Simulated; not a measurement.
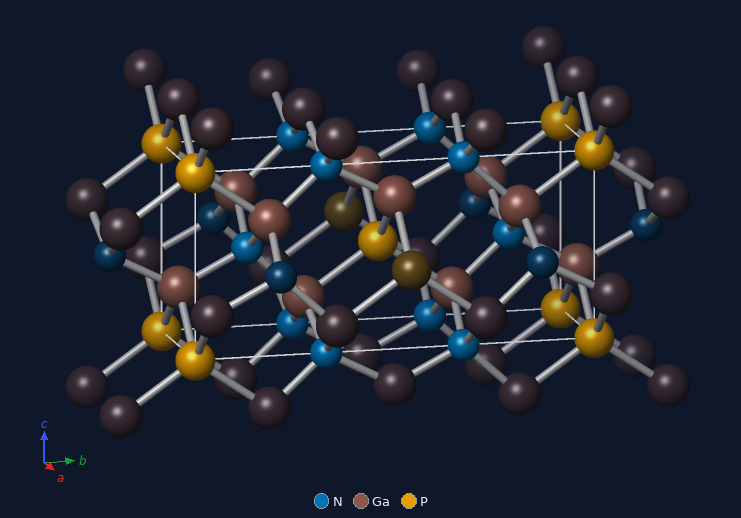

Ball-and-stick drawing of the structure, looking slightly off an axis. Lines trace the edges of the conventional unit cell. The bonded neighbours beyond the faces are included, in fainter colours.

Ga3PN2, space group Imm2 (No. 44), a = 3.40 Å, b = 10.25 Å, c = 4.79 Å, α = 90.00°, β = 90.00°, γ = 90.00°.

Level of theory and settings: difference of finished runs, DFT, r2SCAN, plane waves, PAW, a cutoff energy of 500 eV.

Question: Does it come out as a metal, or with a gap?

Answer: A semiconductor at this level, with a gap of 0.50 eV.

The structure comes from a structure type filled with these elements by a generator (whether the compound takes this form wasn't checked). Earlier steps of the study, as a rule a relaxation of our own, may have changed the cell and positions, so they can lie some per cent off the listed ones. The program was used for an electronic-structure calculation on it.
